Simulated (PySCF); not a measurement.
# MoSe₂⁺: structure of the doublet

Where does doublet MoSe₂⁺ go from a bent start, is the end point a minimum, and what are its modes, charges and moments?

Method: PBE0, basis Mo def2-SVP with ECP28, Se def2-SVP, scalar-relativistic core potentials, no spin–orbit coupling, density fitting; program: PySCF 2.14.0.

## Step 1: Where the work starts

3 atoms, charge 1, spin multiplicity 2.

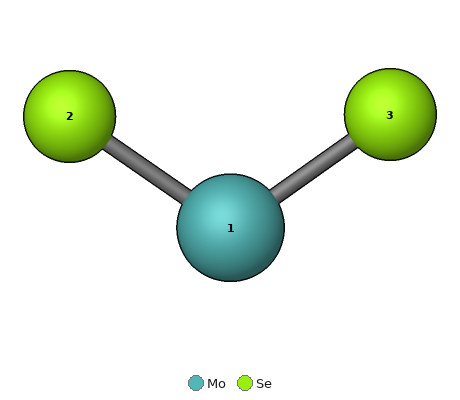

Start geometry, drawn with molybdenum teal, selenium green; atoms are numbered from 1 in the order of the file.

Z-matrix (Å, degrees; charge 1 multiplicity 2):
```
Mo
Se 1 2.2344
Se 1 2.2344 2 110.00
```

## Step 2: Relaxation: bent start, doublet

The steps below are one call of a driver around PySCF. For each, scf.py gives the equivalent set-up of the SCF; relaxations use the driver's own optimiser. Before each start the driver seeks the lowest SCF state from one or more starting densities and follows internal instabilities, so scf.py alone need not reach the same state.

The program finds C2v symmetry in the start, which this walk keeps. The walk stops when the largest gradient is under 0.0003 Eh/bohr and the energy has settled too.

Input file scf.py:

```python
from pyscf import gto, scf, dft
mol = gto.M(atom='''
Mo     0.000000     0.000000    -0.794767
Se     1.830300    -0.000000     0.486833
Se    -1.830300     0.000000     0.486833''',
    basis={'Mo': 'def2-SVP', 'Se': 'def2-SVP'},
    ecp={'Mo': 'def2-SVP'},
    charge=1, spin=1)
mf = dft.UKS(mol, xc='PBE0')
mf.grids.atom_grid = (50, 194)
aux = {'Mo': 'def2-universal-JKFIT', 'Se': 'def2-universal-JKFIT'}
mf = mf.density_fit(auxbasis=aux)
mf.kernel()
```

Energy and gradient, step by step:

| step | energy (Eh) | change (kJ/mol) | largest symmetric gradient (Eh/bohr) |
| --- | --- | --- | --- |
| 0 | -4869.867403 | 0.00 | 0.00765 |
| 1 | -4869.868121 | -1.89 | 0.00494 |
| 2 | -4869.868433 | -2.71 | 0.00049 |
| 3 | -4869.868437 | -2.72 | 0.00006 |

The walk took 34 s on 4 threads, shared host.

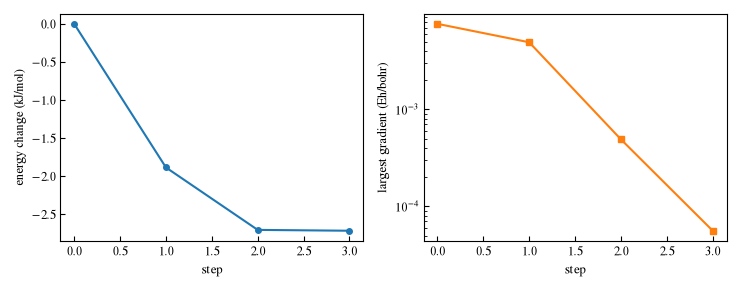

Energy and largest gradient along the walk.

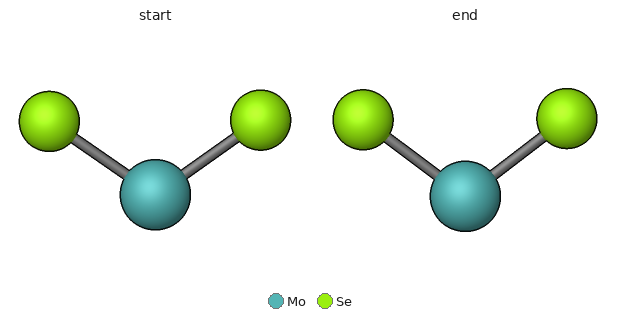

The geometry along the walk, at one scale.

End point (C2v, 3 steps, 2.7 kJ/mol gained): Mo–Se 2.214 Å (×2); Se–Mo–Se 105.7°.

## Step 3: Vibrations and properties at this point

The point is checked on the finer grid, and tightened if its gradient asks for it. The Hessian and the dipole derivatives come from central differences of analytic gradients, with steps of 0.01 bohr.

Changes to scf.py since step 2:

```diff
@@ -3,3 +3,3 @@
-Mo     0.000000     0.000000    -0.794767
-Se     1.830300    -0.000000     0.486833
-Se    -1.830300     0.000000     0.486833''',
+Mo    -0.000000     0.000000    -0.827473
+Se     1.766727    -0.000000     0.507062
+Se    -1.766727     0.000000     0.507062''',
@@ -10 +10 @@
-mf.grids.atom_grid = (50, 194)
+mf.grids.atom_grid = (75, 302)
```

This SCF starts from the last density.

SCF at the final geometry:

```text
init E= -4869.86841492118
[... the frontier-level lines of each cycle are left out ...]
cycle= 1 E= -4869.86841490492  delta_E= 1.63e-08  |g|= 0.000176  |ddm|= 0.00021
cycle= 2 E= -4869.8684145348  delta_E= 3.7e-07  |g|= 0.000837  |ddm|= 0.000896
cycle= 3 E= -4869.86841491955  delta_E= -3.85e-07  |g|= 6.92e-05  |ddm|= 0.000737
cycle= 4 E= -4869.86841492289  delta_E= -3.34e-09  |g|= 5.5e-06  |ddm|= 8.82e-05
cycle= 5 E= -4869.86841492332  delta_E= -4.33e-10  |g|= 3.12e-06  |ddm|= 0.000101
cycle= 6 E= -4869.86841492339  delta_E= -7.19e-11  |g|= 4.36e-07  |ddm|= 4.2e-05
Extra cycle  E= -4869.86841492339  delta_E= 1.82e-12  |g|= 3.19e-07  |ddm|= 2.77e-06
converged SCF energy = -4869.86841492339  <S^2> = 1.1227027  2S+1 = 2.3432479
```

The whole step took 1.8 min.

Geometry: C2v; Mo–Se 2.214 Å (×2); Se–Mo–Se 105.9°.

Harmonic modes (main isotopes):

```tsv
symmetry	ω (cm⁻¹)	IR (km/mol)
a1	134	0.0
a1	348	0.2
b2	373	14.7
```

All wavenumbers are real: a minimum.

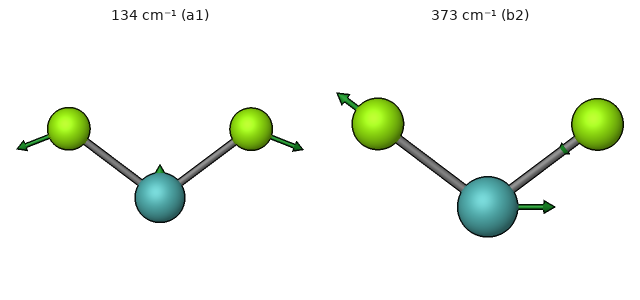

How the atoms move in 2 of the modes.

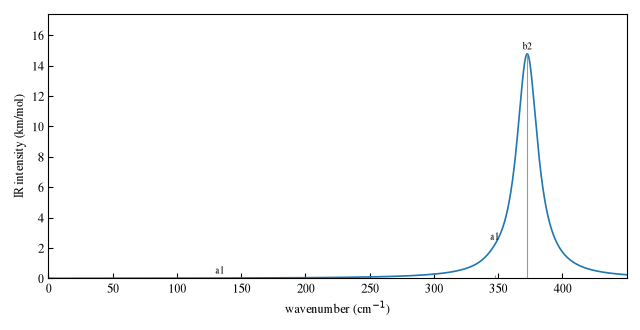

The harmonic infrared spectrum (widths in cm⁻¹). Lines are broadened to a width of 20 cm⁻¹ (Lorentzian).

Properties at this point:

```
Dipole moment about the centre of mass                          : 3.71 D
Highest occupied level                                          : -12.13 eV
Lowest empty level                                              : -9.72 eV
Rotational constants                                            : 0.1559, 0.03379, 0.02777 cm⁻¹
Zero-point energy                                               : 5.1 kJ/mol
Principal polarisabilities                                      : 49.3, 58.7, 126.2 bohr³
Principal traceless quadrupole moments about the centre of mass : -7.58, 3.14, 4.44 D Å
Entropy at 298.15 K and 1 bar (electronic part: spin only)      : 320.1 J/(mol K)
Heat capacity Cp at 298.15 K                                    : 54.3 J/(mol K)
Enthalpy at 298.15 K above 0 K                                  : 13.52 kJ/mol
Rotational symmetry number                                      : 2
Spin squared ⟨S²⟩                                               : 1.123
```

Populations by atom (charges in e):

```
 atom  Mulliken  Löwdin  polar tensor  spin (Mulliken)  Mayer order to Mo1
  Mo1      0.47   -0.17          0.93             2.12                   –
Se2,3      0.27    0.59          0.03            -0.56                2.41
```

Outer orbital energies (eV). α occupied: -23.71, -15.04, -14.98, -14.61, -14.20, -13.95, -12.88, -12.13; empty: -9.72, -9.17, -8.72, -7.71. β occupied: -24.58, -24.29, -14.75, -14.71, -14.30, -13.94, -13.85, -12.51; empty: -8.66, -8.52, -8.35, -8.20.

Mulliken populations on Mo1 (outside its core potential): s 2.51, p 6.32, d 4.69, f 0.02.

## Step 4: Outcome

```
                                          quantity                                value
                                           minimum                         doublet, C2v
                                          geometry  Mo–Se 2.214 Å (×2); Se–Mo–Se 105.9°
                                wavenumbers (cm⁻¹)         134 (a1), 348 (a1), 373 (b2)
                    dipole moment (centre of mass)                               3.71 D
highest occupied, lowest empty level (either spin)                     -12.13, -9.72 eV
                        polar-tensor charge of Mo1                              +0.93 e
                                 zero-point energy                           5.1 kJ/mol
                               entropy at 298.15 K                      320.1 J/(mol K)
                                              ⟨S²⟩                                1.123
```

What this shows: The molecule stays C2v, as typed, and the end point is a minimum. The determinant is spin-contaminated (⟨S²⟩ = 1.12 against 0.75), so it is no pure spin state. In the infrared the band at 373 cm⁻¹ (b2, stretch) leads. Most of the spin sits on Mo1 (Mulliken spin 2.12, against 1 for the whole molecule). Only this shape and spin were tried, so other structures or states may lie lower. The determinant is spin-contaminated (⟨S²⟩ = 1.12, pure value 0.75). One determinant may miss the lowest occupation of an open d or f shell.

The search up to here took 3.2 min.
